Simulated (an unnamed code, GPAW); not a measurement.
## Geometry or basis: what sets the conductance of propane-1,3-diamine between two Ir chains

Wanted: T(E) of propane-1,3-diamine between two Ir chains at a relaxed geometry in two programs, beside the unrelaxed structure.

Main program and level: GPAW 26.7.0 and the unnamed code; unnamed-code plane waves; relaxation of the junction with the lead ends held; PAW set soft_1, in the first sound run; inputs show where later runs differ.

## (1) The starting structure

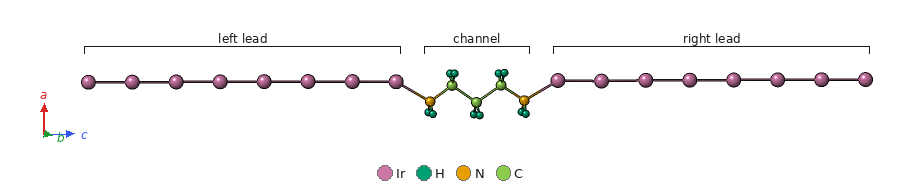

The cell as given, from the side, with the c axis across the page (iridium pink, hydrogen teal, nitrogen orange, carbon green).

The cell holds 31 atoms: 16 Ir, 10 H, 2 N and 3 C. Cell: a = 10.000 Å, b = 9.000 Å, c = 42.980 Å, α = 90.0°, β = 90.0°, γ = 90.0°. Regions: left lead, 8 atoms (8 Ir); channel, 15 atoms (10 H, 2 N and 3 C); right lead, 8 atoms (8 Ir). Vacuum lies along a and b. The structure is stacked along c, and the current runs across the ab planes.

## (2) Relaxing the atoms

Transmission follows bond lengths closely, so the atoms between the held lead ends are relaxed first, from a slightly shaken start that lets symmetry break.

input.yaml

```yaml
crystal:
  lattice:
    - [10.0002806913, 0.0, 0.0]
    - [0.0, 9.0, 0.0]
    - [0.0, 0.0, 42.9796341197]
  atoms:
    - { symbol: Ir, position: [0.5, 0.5, 0.0267568588] }
    - { symbol: Ir, position: [0.5, 0.5, 0.0802705763] }
    - { symbol: Ir, position: [0.5, 0.5, 0.1337842938] }
    - { symbol: Ir, position: [0.5, 0.5, 0.1872980114] }
    - { symbol: Ir, position: [0.5, 0.5, 0.2408117289] }
    - { symbol: Ir, position: [0.5, 0.5, 0.2943254464] }
    - { symbol: Ir, position: [0.4988141294, 0.5008797163, 0.3482629425] }
    - { symbol: Ir, position: [0.4970836025, 0.5025588808, 0.4015309134] }
    - { symbol: H, position: [0.3361466317, 0.4104431268, 0.4433931659] }
    - { symbol: H, position: [0.3309841868, 0.5963838524, 0.4434214136] }
    - { symbol: "N", position: [0.393353459, 0.5022000324, 0.4429201899] }
    - { symbol: H, position: [0.5366695283, 0.4039547922, 0.4700147005] }
    - { symbol: H, position: [0.5411563115, 0.5960205422, 0.4701245576] }
    - { symbol: C, position: [0.4772082541, 0.5003218801, 0.4696323666] }
    - { symbol: H, position: [0.3241851025, 0.3974006572, 0.4991129776] }
    - { symbol: H, position: [0.3239500464, 0.6009657679, 0.5004403351] }
    - { symbol: C, position: [0.3883856448, 0.4976311086, 0.4994224596] }
    - { symbol: C, position: [0.4774212916, 0.5031215468, 0.5292919317] }
    - { symbol: H, position: [0.5439847327, 0.5990796725, 0.53062656] }
    - { symbol: H, position: [0.5358866928, 0.3948670991, 0.5294381834] }
    - { symbol: "N", position: [0.397062833, 0.4986311224, 0.557687459] }
    - { symbol: H, position: [0.3302769604, 0.5862658399, 0.5569176788] }
    - { symbol: H, position: [0.3363214483, 0.4118565606, 0.5569200697] }
    - { symbol: Ir, position: [0.5005433429, 0.4978414305, 0.5986611203] }
    - { symbol: Ir, position: [0.4966572047, 0.4998448188, 0.6516472761] }
    - { symbol: Ir, position: [0.5, 0.5, 0.7056745536] }
    - { symbol: Ir, position: [0.5, 0.5, 0.7591882711] }
    - { symbol: Ir, position: [0.5, 0.5, 0.8127019886] }
    - { symbol: Ir, position: [0.5, 0.5, 0.8662157062] }
    - { symbol: Ir, position: [0.5, 0.5, 0.9197294237] }
    - { symbol: Ir, position: [0.5, 0.5, 0.9732431412] }
kpoints:
  mp_grid: { grid: [1, 1, 2] }
hamiltonian:
  xc: pbe
  pseudopotentials: { kind: paw, paw: { folder: soft_1 } }
scf:
  occupations: { method: fermi_dirac, width: 0.1 }
relax:
  f_tol: 0.03
  max_steps: 80
  constraints: [{ sites: [0, 1, 2, 3, 4, 5, 25, 26, 27, 28, 29, 30] }]
```

Started as:

```console
dft run input.yaml --threads 4 --pin off --max-ram 8192MiB --backend cpu --events-out ev --progress --plain --runs-dir out
```

Numbers of over 12 decimals in the logs are rounded to 6 here.

What it wrote:

```text
Engine: dft, aarch64-unknown-linux-gnu
Pseudopotentials: kind: paw
Pseudopotential: Ir, paw, valence charge 17, recommended cutoff 420 eV (normal), soft_1/Ir.paw
Pseudopotential: H, paw, valence charge 1, recommended cutoff 420 eV (normal), soft_1/H.paw
Pseudopotential: N, paw, valence charge 5, recommended cutoff 420 eV (normal), soft_1/N.paw
Pseudopotential: C, paw, valence charge 4, recommended cutoff 420 eV (normal), soft_1/C.paw
Functional definition: PBE
  parameter kappa = 0.804
  parameter beta = 0.066725
  exchange = pbe_x(kappa = kappa, mu = beta*pi^2/3)
  correlation = pbe_c(beta = beta)
Crystal: 31 atoms, lattice volume = 3868.276 Å³
Basis set: ecut = 420 eV, 75693 PW (Γ), exchange–correlation on 144×128×576 points (8 copies of the dense FFT grid, shifted against one another)
Bands: 183, of which v1, the nominal top of the filled ones, is band 152 counted from 1 (151 counted from 0)
Symmetry: 1 space group operations
Space group: P1 (ITA 1), of the structure as read, at distance tolerance 1.6e-4 Å
k-points: 2
Non-local potential: Ir, projectors of the file, l = 0: 3, l = 1: 2, l = 2: 2, l = 3: 1
Non-local potential: H, projectors of the file, l = 0: 2, l = 1: 1
Non-local potential: N, projectors of the file, l = 0: 2, l = 1: 2, l = 2: 1
Non-local potential: C, projectors of the file, l = 0: 2, l = 1: 2, l = 2: 1
PAW form: soft (Blöchl's): semilocal exchange-correlation on the pseudo side does not see the compensation charge
PAW one-centre angular grid: Ir, 590 points (default); XC on 64 Gauss nodes
PAW one-centre angular grid: H, 110 points (default); XC on 64 Gauss nodes
PAW one-centre angular grid: N, 110 points (default); XC on 64 Gauss nodes
PAW one-centre angular grid: C, 110 points (default); XC on 64 Gauss nodes
Initial density: superposition of atomic densities (neutral atoms: chi_scale 0, normalization atom)
Initial wavefunctions: pseudopotential atomic-orbital guess
Functional: x = pbe(κ = 0.804, μ = 0.219515), c = pbe(β = 0.066725)
SCF iter   1: F=—  HF=-192620.644307 eV  |F-HF|=—  |Δ(HF+E_count)|=         —  Δρ=2.99e-2  dr2=3.80e1  ethr=3.10e-3  ⟨swp⟩=7.5  Hψ=1468  notcnv=0  defer=2
preconditioner: auto → LDOS  [metal: Δε(μ)=0.138 eV  Ē_g=5.132 eV  σ=0.100 eV  W_gap=0.33  n_scr=376 (ndim 8)  ℏωp=7.8 eV  f_vac=0.756  D(μ)=42.71/eV (n_scr^D=170)  β→1.0]
SCF iter   2: F=—  HF=-192614.986538 eV  |F-HF|=—  |Δ(HF+E_count)|=    5.66e0  Δρ=2.20e-2  dr2=2.22e1  ethr=3.10e-3  ⟨swp⟩=7.0  Hψ=1433  notcnv=0  defer=8
SCF iter   3: F=—  HF=-192609.935573 eV  |F-HF|=—  |Δ(HF+E_count)|=    5.05e0  Δρ=4.37e-3  dr2=1.19e0  ethr=3.10e-3  ⟨swp⟩=5.0  Hψ=907  notcnv=0  defer=3
SCF iter   4: F=—  HF=-192609.741314 eV  |F-HF|=—  |Δ(HF+E_count)|=   1.94e-1  Δρ=1.72e-3  dr2=1.82e-1  ethr=3.92e-4  ⟨swp⟩=3.5  Hψ=763  notcnv=0  defer=7
SCF iter   5: F=—  HF=-192609.719549 eV  |F-HF|=—  |Δ(HF+E_count)|=   2.18e-2  Δρ=6.46e-4  dr2=4.03e-2  ethr=5.97e-5  ⟨swp⟩=2.0  Hψ=569  notcnv=0  defer=7
SCF iter   6: F=—  HF=-192609.721107 eV  |F-HF|=—  |Δ(HF+E_count)|=   1.56e-3  Δρ=2.92e-4  dr2=6.35e-3  ethr=1.33e-5  ⟨swp⟩=2.0  Hψ=513  notcnv=0  defer=7
SCF iter   7: F=—  HF=-192609.722551 eV  |F-HF|=—  |Δ(HF+E_count)|=   1.44e-3  Δρ=1.23e-4  dr2=1.50e-3  ethr=2.09e-6  ⟨swp⟩=2.0  Hψ=523  notcnv=0  defer=7
SCF iter   8: F=—  HF=-192609.722545 eV  |F-HF|=—  |Δ(HF+E_count)|=   6.53e-6  Δρ=7.35e-5  dr2=5.86e-4  ethr=4.92e-7  ⟨swp⟩=1.5  Hψ=361  notcnv=0  defer=7
SCF iter   9: F=—  HF=-192609.722542 eV  |F-HF|=—  |Δ(HF+E_count)|=   2.62e-6  Δρ=3.03e-5  dr2=7.81e-5  ethr=1.93e-7  ⟨swp⟩=2.0  Hψ=391  notcnv=0  defer=7
SCF iter  10: F=-192609.722528 eV  HF=-192609.722542 eV  |F-HF|=1.40e-5  |Δ(HF+E_count)|=   2.84e-7  Δρ=1.50e-5  dr2=2.13e-5  ethr=7.40e-9  ⟨swp⟩=4.0  Hψ=1132  notcnv=0
SCF 1 converged in 10 iterations: F = -192609.722528 eV  dr2 = 2.13e-5
  greatest PAW one-centre occupation: 1.000 electrons in one spin orbital (limit 2), on the Ir atom at site 24 (counted from 0), in its partial waves of l = 0
relax step   1: F+E_penalty+E_count = -192609.72252766 eV  Δ(F+E_penalty+E_count) = +0.000e0 eV  max|allowed force component| = 2.395e0 eV/Å  Δτ_max = 0.0000 Å  (10 SCF iters, dr2 threshold 2.25e-5 eV, accepted)
Initial density: handed on by an earlier stage of this run
Initial wavefunctions: those handed on with the density
iter 1 solved again at ethr=3.90e-4 eV; its pass at ethr=3.10e-3 eV (dr2=1.18e0 eV) is discarded
SCF iter   1: F=—  HF=-192610.580516 eV  |F-HF|=—  |Δ(HF+E_count)|=         —  Δρ=6.69e-3  dr2=1.17e0  ethr=3.90e-4  ⟨swp⟩=2.0  Hψ=1328  notcnv=0  defer=4
preconditioner: auto → LDOS  [metal: Δε(μ)=0.012 eV  Ē_g=4.795 eV  σ=0.100 eV  W_gap=0.03  n_scr=376 (ndim 8)  ℏωp=7.8 eV  f_vac=0.776  D(μ)=54.61/eV (n_scr^D=280)  β→1.0]
SCF iter   2: F=—  HF=-192610.560809 eV  |F-HF|=—  |Δ(HF+E_count)|=   1.97e-2  Δρ=2.87e-3  dr2=4.26e-1  ethr=3.86e-4  ⟨swp⟩=2.0  Hψ=694  notcnv=0  defer=4
SCF iter   3: F=—  HF=-192610.487838 eV  |F-HF|=—  |Δ(HF+E_count)|=   7.30e-2  Δρ=1.24e-3  dr2=1.19e-1  ethr=1.40e-4  ⟨swp⟩=2.0  Hψ=700  notcnv=0  defer=4
SCF iter   4: F=—  HF=-192610.474156 eV  |F-HF|=—  |Δ(HF+E_count)|=   1.37e-2  Δρ=3.89e-4  dr2=1.35e-2  ethr=3.91e-5  ⟨swp⟩=2.0  Hψ=446  notcnv=0  defer=4
SCF iter   5: F=—  HF=-192610.474473 eV  |F-HF|=—  |Δ(HF+E_count)|=   3.17e-4  Δρ=1.97e-4  dr2=3.60e-3  ethr=4.44e-6  ⟨swp⟩=2.0  Hψ=530  notcnv=0  defer=4
SCF iter   6: F=—  HF=-192610.474298 eV  |F-HF|=—  |Δ(HF+E_count)|=   1.75e-4  Δρ=1.11e-4  dr2=1.26e-3  ethr=1.18e-6  ⟨swp⟩=2.0  Hψ=372  notcnv=0  defer=4
SCF iter   7: F=—  HF=-192610.474260 eV  |F-HF|=—  |Δ(HF+E_count)|=   3.76e-5  Δρ=5.47e-5  dr2=2.71e-4  ethr=4.15e-7  ⟨swp⟩=2.0  Hψ=366  notcnv=0  defer=4
SCF iter   8: F=-192610.474228 eV  HF=-192610.474253 eV  |F-HF|=2.42e-5  |Δ(HF+E_count)|=   7.75e-6  Δρ=2.21e-5  dr2=3.56e-5  ethr=3.29e-8  ⟨swp⟩=3.0  Hψ=1253  notcnv=0
SCF 2 converged in 8 iterations: F = -192610.474228 eV  dr2 = 3.56e-5
relax step   2: F+E_penalty+E_count = -192610.47422845 eV  Δ(F+E_penalty+E_count) = -7.517e-1 eV  max|allowed force component| = 1.241e0 eV/Å  Δτ_max = 0.1914 Å  (8 SCF iters, dr2 threshold 1.00e-4 eV, accepted)
SCF iter   1: F=—  HF=-192610.885761 eV  |F-HF|=—  |Δ(HF+E_count)|=         —  Δρ=4.25e-3  dr2=5.19e-1  ethr=1.52e-3  ⟨swp⟩=4.0  Hψ=795  notcnv=0  defer=4
preconditioner: auto → LDOS  [metal: Δε(μ)=0.022 eV  Ē_g=4.764 eV  σ=0.100 eV  W_gap=0.06  n_scr=376 (ndim 8)  ℏωp=7.8 eV  f_vac=0.776  D(μ)=52.36/eV (n_scr^D=264)  β→1.0]
SCF iter   2: F=—  HF=-192610.851432 eV  |F-HF|=—  |Δ(HF+E_count)|=   3.43e-2  Δρ=1.97e-3  dr2=1.66e-1  ethr=1.71e-4  ⟨swp⟩=2.0  Hψ=782  notcnv=0  defer=4
[...]
relax step   8: F+E_penalty+E_count = -192611.75967187 eV  Δ(F+E_penalty+E_count) = -9.670e-2 eV  max|allowed force component| = 1.178e-1 eV/Å  Δτ_max = 0.2000 Å  (9 SCF iters, dr2 threshold 1.97e-5 eV, accepted)
relax step   9: F+E_penalty+E_count = -192611.79546364 eV  Δ(F+E_penalty+E_count) = -3.579e-2 eV  max|allowed force component| = 8.268e-2 eV/Å  Δτ_max = 0.1933 Å  (10 SCF iters, dr2 threshold 4.71e-6 eV, accepted)
relax step  10: F+E_penalty+E_count = -192611.80463952 eV  Δ(F+E_penalty+E_count) = -9.176e-3 eV  max|allowed force component| = 1.090e-1 eV/Å  Δτ_max = 0.0846 Å  (9 SCF iters, dr2 threshold 2.32e-6 eV, accepted)
relax step  11: F+E_penalty+E_count = -192611.80077863 eV  Δ(F+E_penalty+E_count) = +3.861e-3 eV  max|allowed force component| = 3.019e-1 eV/Å  Δτ_max = 0.1920 Å  (10 SCF iters, dr2 threshold 5.85e-6 eV, rejected (line search))
relax step  12: F+E_penalty+E_count = -192611.81396905 eV  Δ(F+E_penalty+E_count) = -9.330e-3 eV  max|allowed force component| = 2.319e-2 eV/Å  Δτ_max = 0.0946 Å  (11 SCF iters, accepted)
relax step  13: F+E_penalty+E_count = -192611.81881205 eV  Δ(F+E_penalty+E_count) = -4.843e-3 eV  max|allowed force component| = 5.245e-2 eV/Å  Δτ_max = 0.0967 Å  (11 SCF iters, accepted)
relax step  14: F+E_penalty+E_count = -192611.82000198 eV  Δ(F+E_penalty+E_count) = -1.190e-3 eV  max|allowed force component| = 8.403e-2 eV/Å  Δτ_max = 0.1466 Å  (11 SCF iters, accepted)
relax step  15: F+E_penalty+E_count = -192611.82158776 eV  Δ(F+E_penalty+E_count) = -1.586e-3 eV  max|allowed force component| = 1.523e-2 eV/Å  Δτ_max = 0.0301 Å  (7 SCF iters, dr2 threshold 7.06e-6 eV, accepted)
iter 1 solved again at ethr=1.13e-9 eV; its pass at ethr=3.10e-3 eV (dr2=3.43e-6 eV) is discarded
SCF iter   1: F=—  HF=-192611.821572 eV  |F-HF|=—  |Δ(HF+E_count)|=         —  Δρ=6.42e-6  dr2=3.43e-6  ethr=1.13e-9  ⟨swp⟩=1.0  Hψ=860  notcnv=0  defer=3
preconditioner: auto → LDOS  [metal: Δε(μ)=0.032 eV  Ē_g=4.722 eV  σ=0.100 eV  W_gap=0.08  n_scr=376 (ndim 8)  ℏωp=7.8 eV  f_vac=0.775  D(μ)=49.55/eV (n_scr^D=232)  β→1.0]
SCF iter   2: F=—  HF=-192611.821591 eV  |F-HF|=—  |Δ(HF+E_count)|=   1.83e-5  Δρ=6.00e-6  dr2=2.16e-6  ethr=1.13e-9  ⟨swp⟩=2.0  Hψ=522  notcnv=0  defer=3
SCF iter   3: F=—  HF=-192611.821591 eV  |F-HF|=—  |Δ(HF+E_count)|=   1.72e-7  Δρ=3.35e-6  dr2=9.12e-7  ethr=7.10e-10  ⟨swp⟩=2.0  Hψ=447  notcnv=0  defer=3
SCF iter   4: F=—  HF=-192611.821591 eV  |F-HF|=—  |Δ(HF+E_count)|=   1.09e-8  Δρ=1.56e-6  dr2=1.86e-7  ethr=3.00e-10  ⟨swp⟩=1.0  Hψ=363  notcnv=0  defer=3
SCF iter   5: F=-192611.821591 eV  HF=-192611.821591 eV  |F-HF|=7.97e-9  |Δ(HF+E_count)|=   1.08e-8  Δρ=3.68e-7  dr2=1.01e-8  ethr=3.29e-11  ⟨swp⟩=4.0  Hψ=1099  notcnv=0
SCF 16 converged in 5 iterations: F = -192611.821591 eV  dr2 = 1.01e-8
relax step  16: F+E_penalty+E_count = -192611.82159056 eV  Δ(F+E_penalty+E_count) = -2.806e-6 eV  max|allowed force component| = 1.515e-2 eV/Å  Δτ_max = 0.0000 Å  (5 SCF iters, accepted)
SCF converged after 5 iterations
Free energy (F): -192611.821591 eV
Harris-Foulkes:  -192611.821591 eV  (|F-HF|=7.97e-9)
Internal energy: -192610.241622 eV  (E = F + TS)
E sigma→0 (E₀):  -192611.031606 eV
Entropy (-TS):   -1.579968 eV (-50.967 meV/atom)
Fermi energy:    -3.065507 eV
--- Per-component energies (eV) ---
  E_band       = -9114.444055
  E_kinetic    = 9264.146754
  E_local      = -95160.015063  (includes V_loc(G=0)·N_el)
  E_nonlocal   = 3228.964805
  E_hartree    = 41295.399171
  E_xc         = -3964.393080
  E_vxc        = -4448.743020  (∫ρ·V_xc dr)
  E_paw        = -148821.954753  (= ΣΔE_a)
  E_vpaw       = -4589.597332  (= ΣTr[D̂ρ^β])
  E_aug_tail   = -0.003152  (compensation charges beyond the density's cutoff)
  E_ewald      = 1547.613695
  E_smearing   = -1.579968  (= −TS)
  E_closure    = -0.000000  (closes the sum)
  Σ components = -192611.821591   (vs F -192611.821591, Δ=0.00e0)
--- Forces (eV/Å), atoms counted from 1 ---
  atom   1  Ir     0.03260285     0.00039976    -0.04299192
  atom   2  Ir     0.01814006    -0.00045058    -0.10455271
  atom   3  Ir    -0.01091041     0.00047879     0.02203721
  atom   4  Ir    -0.00566746    -0.00033925     0.26858535
  atom   5  Ir    -0.54436204    -0.00165327    -0.22874645
  atom   6  Ir     0.50856139     0.00238283     0.48481303
  atom   7  Ir     0.00553142     0.00117820     0.00308765
  atom   8  Ir    -0.00982338    -0.00421597    -0.00110065
  atom   9  H      0.00466509     0.00146653    -0.00262156
  atom  10  H      0.00250055    -0.00153092    -0.00099998
  atom  11  N      0.00526902     0.00283433     0.00518424
  atom  12  H     -0.00092061     0.00044454     0.00098298
  atom  13  H     -0.00092685    -0.00020205     0.00112490
  atom  14  C     -0.00589346     0.00002449    -0.00946852
  atom  15  H      0.00039365    -0.00023373    -0.00005470
  atom  16  H      0.00025643    -0.00009157    -0.00001822
  atom  17  C      0.00141789    -0.00001010     0.00128623
  atom  18  C     -0.00108611     0.00012323     0.00459884
  atom  19  H     -0.00083791    -0.00067493    -0.00077834
  atom  20  H     -0.00117214     0.00057179    -0.00046653
  atom  21  N      0.00145310     0.00008870    -0.00075990
  atom  22  H      0.00188220    -0.00017767     0.00033125
  atom  23  H      0.00149399     0.00008477     0.00056160
  atom  24  Ir    -0.00554386     0.00030876     0.01401696
  atom  25  Ir     0.00153956    -0.00040942    -0.01514671
  atom  26  Ir     0.51192809    -0.00163310    -0.48520210
  atom  27  Ir    -0.54456076     0.00132821     0.22892468
  atom  28  Ir    -0.00561507     0.00030576    -0.26764509
  atom  29  Ir    -0.01074586    -0.00045180    -0.02233907
  atom  30  Ir     0.01784380     0.00045527     0.10394325
  atom  31  Ir     0.03265418    -0.00039956     0.04343000
  max |Σ_I F_I| component: 6.73e-5 eV/Å
--- Relaxed structure (16 steps of the walk, 15 accepted, 0 SCFs on fresh bases) ---
  F+E_penalty+E_count = -192611.82159056 eV   max|allowed force component| = 1.515e-2 eV/Å
  atoms:
    - { symbol: Ir, position: [0.500000, 0.5, 0.026757] }
    - { symbol: Ir, position: [0.500000, 0.5, 0.080271] }
    - { symbol: Ir, position: [0.500000, 0.5, 0.133784] }
    - { symbol: Ir, position: [0.500000, 0.5, 0.187298] }
    - { symbol: Ir, position: [0.500000, 0.5, 0.240812] }
    - { symbol: Ir, position: [0.500000, 0.5, 0.294325] }
    - { symbol: Ir, position: [0.362235, 0.499566, 0.337561] }
    - { symbol: Ir, position: [0.418711, 0.500207, 0.388515] }
    - { symbol: H, position: [0.288120, 0.409627, 0.439279] }
    - { symbol: H, position: [0.289078, 0.591566, 0.439297] }
    - { symbol: N, position: [0.350291, 0.500192, 0.439810] }
    - { symbol: H, position: [0.495331, 0.401092, 0.468678] }
    - { symbol: H, position: [0.496485, 0.597228, 0.468670] }
    - { symbol: C, position: [0.430676, 0.499635, 0.469469] }
    - { symbol: H, position: [0.280281, 0.402516, 0.499987] }
    - { symbol: H, position: [0.281358, 0.598936, 0.499965] }
    - { symbol: C, position: [0.346751, 0.500279, 0.499974] }
    - { symbol: C, position: [0.430701, 0.499800, 0.530479] }
    - { symbol: H, position: [0.496389, 0.597498, 0.531263] }
    - { symbol: H, position: [0.495492, 0.401364, 0.531264] }
    - { symbol: N, position: [0.350392, 0.500258, 0.560140] }
    - { symbol: H, position: [0.289081, 0.591539, 0.560671] }
    - { symbol: H, position: [0.288341, 0.409600, 0.560684] }
    - { symbol: Ir, position: [0.418660, 0.500038, 0.611452] }
    - { symbol: Ir, position: [0.362331, 0.500408, 0.662427] }
    - { symbol: Ir, position: [0.500000, 0.5, 0.7056745536] }
    - { symbol: Ir, position: [0.500000, 0.5, 0.7591882711] }
    - { symbol: Ir, position: [0.500000, 0.5, 0.8127019886] }
    - { symbol: Ir, position: [0.500000, 0.5, 0.8662157062] }
    - { symbol: Ir, position: [0.500000, 0.5, 0.9197294237] }
    - { symbol: Ir, position: [0.500000, 0.5, 0.973243] }
```

The job ended after 7.3 min (4 threads of Arm Neoverse V1, shared host; peak memory 6.2 GiB; 28 min of CPU time).

Relaxation path:

```
step  energy less that of the first step (eV)  largest force component (eV/Å)
   1                                   0.0000                          2.3948
   2                                  -0.7517                          1.2409
   3                                  -1.1029                          0.6043
   4                                  -1.3369                          0.4229
   5                                  -1.5617                          0.3573
   6                                  -1.7696                          0.2909
   7                                  -1.9404                          0.2022
   8                                  -2.0371                          0.1178
   9                                  -2.0729                          0.0827
  10                                  -2.0821                          0.1090
  11                                  -2.0783                          0.3019
  12                                  -2.0914                          0.0232
  13                                  -2.0963                          0.0524
  14                                  -2.0975                          0.0840
  15                                  -2.0991                          0.0152
  16                                  -2.0991                          0.0151
```

Relaxation step 11 was tried and not accepted.

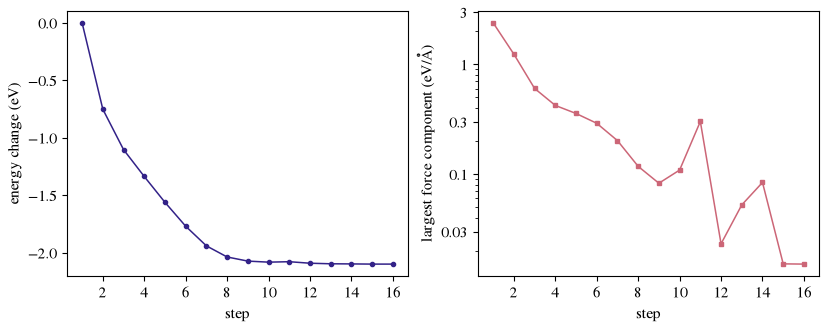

Energy and largest force along the relaxation.

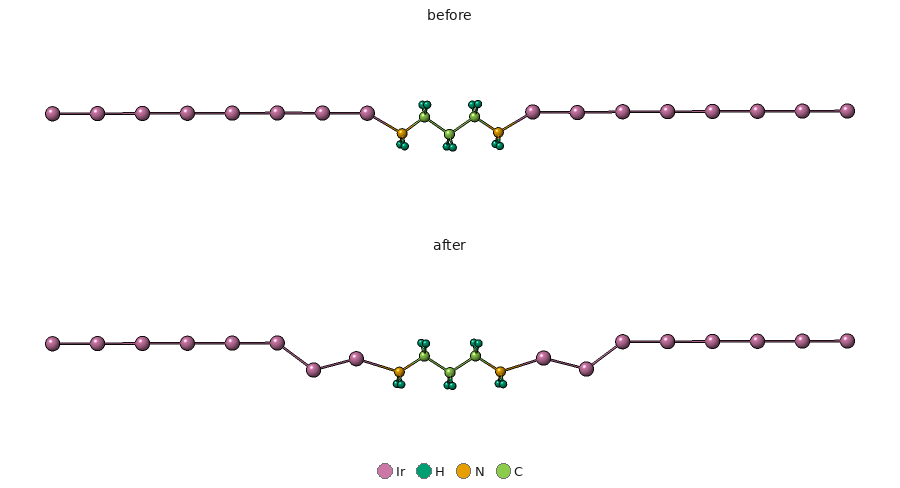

Before and after, at one scale.

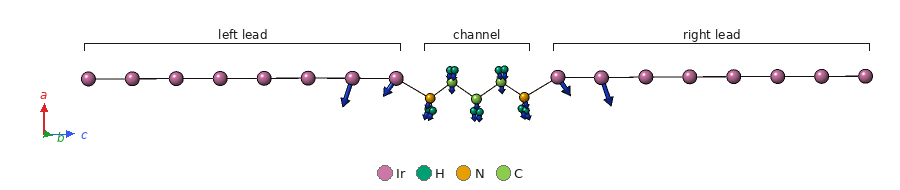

Displacements in the relaxation, scaled; the longest in the cell stands for 1.44 Å.

The atoms that moved most (Å):

```
atom      dx      dy      dz  length
 Ir7  -1.366  -0.012  -0.460   1.441
Ir25  -1.343   0.005   0.463   1.421
Ir24  -0.819   0.020   0.550   0.986
 Ir8  -0.784  -0.021  -0.559   0.963
  H9  -0.480  -0.007  -0.177   0.512
 H23  -0.480  -0.020   0.162   0.507
 N21  -0.467   0.015   0.105   0.479
 H19  -0.476  -0.014   0.027   0.477
```

Numbers from this step:

* free energy: -192611.8216 eV
* smearing term TS: 1.580 eV
* symmetry operations: 1

The relaxation lowered the energy of the cell by 2.10 eV.

(Continued in part 2 of 4.)

[Logs are printed without paths, hosts, clocks, repeated set-up lines and the standing remarks that a program may print on its own settings, such as how far it seeks lower states.]

[Hosts, paths, dates, database ids (printed as entryN), source tags and the programs' standing remarks are cut or masked in the printed files.]
